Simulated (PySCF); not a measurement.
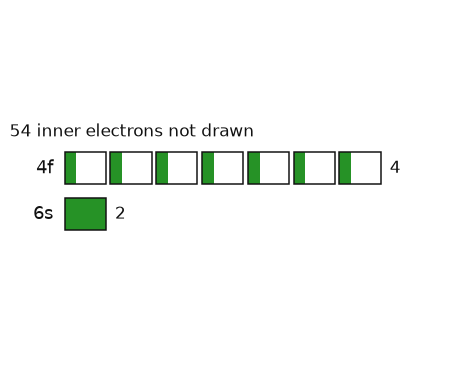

The outer shells of the nominal configuration: a box for each of the 2l + 1 orbitals, shaded by the share of the shell that is filled, with the electron count at the right.

Atomic calculation for Nd

Nd, configuration 1s2 2s2 2p6 3s2 3p6 3d10 4s2 4p6 4d10 4f4 5s2 5p6 6s2, multiplicity 5. Computed at this level: unrestricted BHandHLYP, cc-pwCVTZ-X2C plus 1 even-tempered diffuse shell per l, spin-free X2C-1e, Gaussian nucleus (PySCF).

Input file:
```python
from pyscf import gto, scf, dft, mp, cc
import basis_set_exchange as bse
mol = gto.M(atom="Nd 0 0 0", charge=0, spin=4, symmetry="D2h",
            basis=gto.basis.parse(bse.get_basis("cc-pwCVTZ-X2C", elements=["Nd"], fmt="nwchem", header=False, augment_diffuse=1)),
            nucmod="G")
mf = dft.UKS(mol, xc="BHANDHLYP").sfx2c1e()
mf.irrep_nelec = {'Ag': (10, 10), 'B1g': (2, 2), 'B2g': (2, 2), 'B3g': (2, 2), 'Au': (1, 0), 'B1u': (6, 4), 'B2u': (5, 4), 'B3u': (4, 4)}
mf.kernel()
```

The script is an equivalent of what the driver set up; the driver started from orbitals of its own, so the log can be shorter than this script's would be, and it computed the properties (radii, ⟨L²⟩, response) afterwards. It held the occupations shell by shell, which the script's counts by irreducible representation don't always enforce.

Hardware: 1 thread of Arm Neoverse V1, 23 GiB of memory available, shared host.

Launched within a batch (the task file carries these settings):
```bash
OMP_NUM_THREADS=1 python <driver script> TASK.json OUT
```

Output (extracts):
```
damping factor = 0
level_shift factor = 0
DIIS = <class 'pyscf.scf.diis.CDIIS'>
diis_start_cycle = 1
diis_space = 10
diis_damp = 0
SCF conv_tol = 1e-09
SCF conv_tol_grad = None
number electrons alpha = 32  beta = 28
XC functionals = BHANDHLYP
    A. D. Becke.,  J. Chem. Phys. 98, 1372 (1993)
    Defined through Gaussian implementation.
cycle= 1 E= -9623.19085642174  delta_E= -0.0156  |g|= 0.03  |ddm|= 0.217
cycle= 2 E= -9623.19110259612  delta_E= -0.000246  |g|= 0.0126  |ddm|= 0.0457
cycle= 3 E= -9623.19112241707  delta_E= -1.98e-05  |g|= 0.00979  |ddm|= 0.0125
cycle= 4 E= -9623.19113198331  delta_E= -9.57e-06  |g|= 0.000803  |ddm|= 0.00564
cycle= 5 E= -9623.1911321751  delta_E= -1.92e-07  |g|= 8.09e-05  |ddm|= 0.00211
cycle= 6 E= -9623.1911321854  delta_E= -1.03e-08  |g|= 3.36e-05  |ddm|= 0.000318
cycle= 7 E= -9623.19113219116  delta_E= -5.76e-09  |g|= 1.93e-05  |ddm|= 0.000212
cycle= 8 E= -9623.19113219509  delta_E= -3.93e-09  |g|= 9.07e-06  |ddm|= 0.000227
cycle= 9 E= -9623.19113219645  delta_E= -1.37e-09  |g|= 2.41e-06  |ddm|= 0.000188
cycle= 10 E= -9623.19113219654  delta_E= -8.73e-11  |g|= 3.25e-07  |ddm|= 5.69e-05
converged SCF energy = -9623.19113219654  <S^2> = 6.0030971  2S+1 = 5.0012387
```

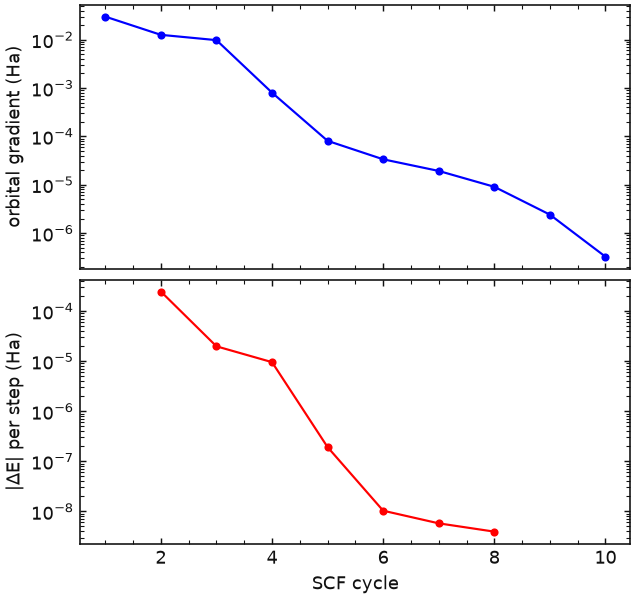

Convergence: orbital gradient and change of the energy from step to step (the smallest changes aren't drawn) against the SCF cycle. The residual falls at every step. It goes from 0.030 to 3.3×10⁻⁷ in 10 steps.

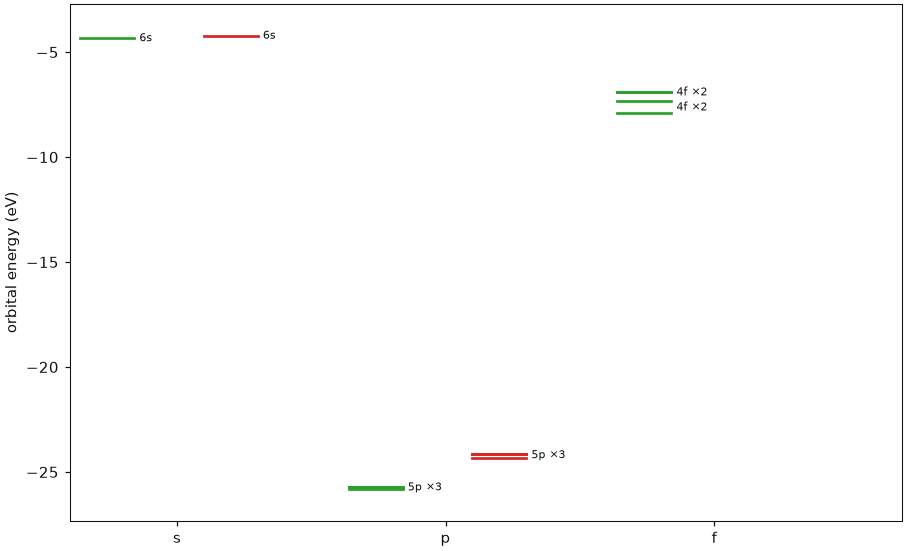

Orbital energies of the mean field, from the top down to −25.8 eV, by angular momentum, α spin at the left of each column and β at the right; ×n counts the orbitals under one label. The highest filled orbital is 6s β at −4.22 eV, the lowest empty one p α at −0.387 eV.

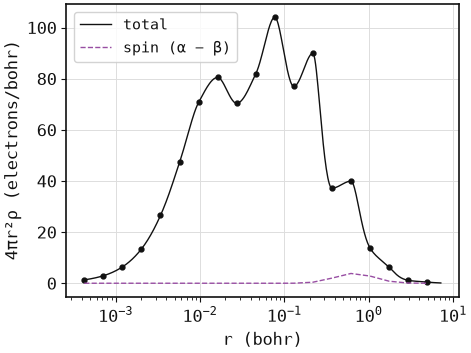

Spherically averaged radial density 4πr²ρ of the mean field and its spin part; markers are the stored points, which are sparse, and the line is a monotone interpolation between them. The largest stored value is 104 electrons/bohr at r = 0.077 bohr. Root-mean-square radii of the shells: 4p 0.686, 4d 0.764, 4f 1.21, 5s 1.58, 5p 1.86, 6s 4.85 bohr.

Summary:

```tsv
quantity	value
outcome	converged
total energy	−9623.1911 hartree
⟨S²⟩	6.003
⟨L²⟩	34.01
SCF iterations	10
wall time	39 s
```

Remarks:

Radii and densities are those of the two-component orbitals, without the picture-change correction, so the innermost s shells come out slightly too small (about 1 % for 1s near Z = 40, more for heavier atoms). ⟨L²⟩ departs from that of the intended term, so the determinant mixes terms.
